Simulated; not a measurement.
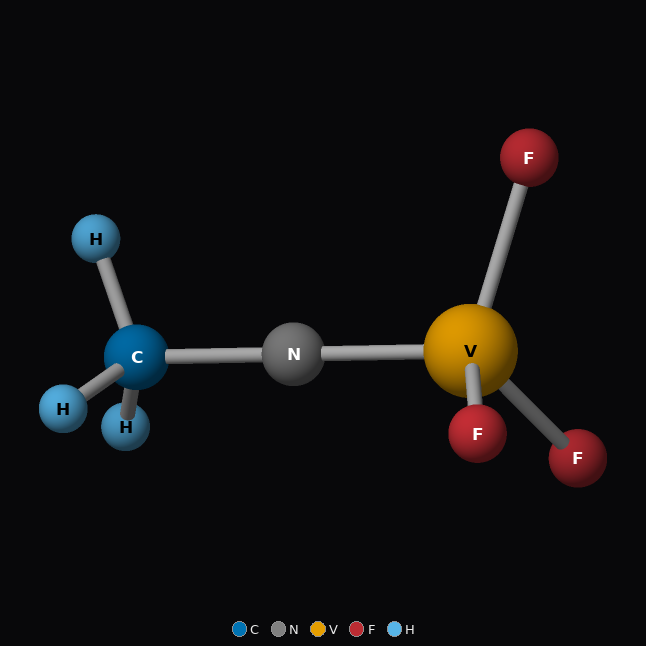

Starting geometry of the run.

Input:

```yaml
crystal:
  periodic: [false, false, false]
  atoms:
    - {symbol: C, position_ang: [0.240082, -1.220705, 0.914713]}
    - {symbol: N, position_ang: [0.029515, -0.106326, 0.074338]}
    - {symbol: V, position_ang: [-0.209058, 1.151375, -0.874042]}
    - {symbol: F, position_ang: [-1.356192, 0.678055, -2.083366]}
    - {symbol: F, position_ang: [1.318857, 1.567131, -1.577646]}
    - {symbol: F, position_ang: [-0.822808, 2.435960, 0.113663]}
    - {symbol: H, position_ang: [-0.049128, -0.976511, 1.941955]}
    - {symbol: H, position_ang: [-0.359540, -2.069469, 0.570396]}
    - {symbol: H, position_ang: [1.296970, -1.505908, 0.902789]}
basis:
  gaussian: {orbitals: def2-SVP}
hamiltonian: {xc: {name: revPBE}, dispersion: d3bj}
md: {timestep: 2 fs, n_steps: 30, ensemble: nvt_nose_hoover, temperature: 300, initial_velocities: maxwell_boltzmann, seed: 54}
```

Command:

```sh
dft run in.yaml --threads 4 --pin off --events-out ev --progress --plain --max-ram 11315MiB
```

Output (its end):

```
mean field -36401.88276316 eV, -1337.7445174638 hartree, gradient 2.0e-5 eV, S^2 0.000000; 1 other end points of the search recorded, 0 dependent functions left out
the calculation of the forces begins
reference -36401.88287767 eV, -1337.7445216720 hartree; 33, 33 occupied and 83, 83 virtual orbitals, 1330 factors
md step    30: t =    60.00 fs  T =   191.5 K  F+E_penalty+E_count = -36402.27455915 eV  E_kin = 0.173275 eV  conserved = -36402.12679184 eV  (27 SCF iters, 3 dispersion substeps)
Total energy: -36402.27467366 eV, -1337.7589199091 hartree
Atom 0 at     0.215280    -1.286513     0.904122 Å, force    -0.143589     0.202855     1.200770 eV/Å
Atom 1 at     0.163829    -0.095875     0.128338 Å, force    -0.825126     0.183449    -0.901567 eV/Å
Atom 2 at    -0.206993     1.164116    -0.865793 Å, force    -0.579582    -0.896321     0.167129 eV/Å
Atom 3 at    -1.373255     0.677525    -2.135006 Å, force     0.743046     0.160553     0.949799 eV/Å
Atom 4 at     1.306977     1.548801    -1.581474 Å, force     0.417689     0.422849    -0.353575 eV/Å
Atom 5 at    -0.870683     2.466567     0.108577 Å, force     0.191376    -0.285612    -0.183207 eV/Å
Atom 6 at     0.195970    -0.938344     1.994200 Å, force     0.037439    -0.534143    -0.635807 eV/Å
Atom 7 at    -0.695479    -1.949641     0.753992 Å, force     0.584296     0.409453    -0.089734 eV/Å
Atom 8 at     1.160401    -1.890248     0.767209 Å, force    -0.425550     0.336917    -0.153809 eV/Å
Dipole moment:     0.091951    -0.504556     0.387489 e Å
```

The run converged.
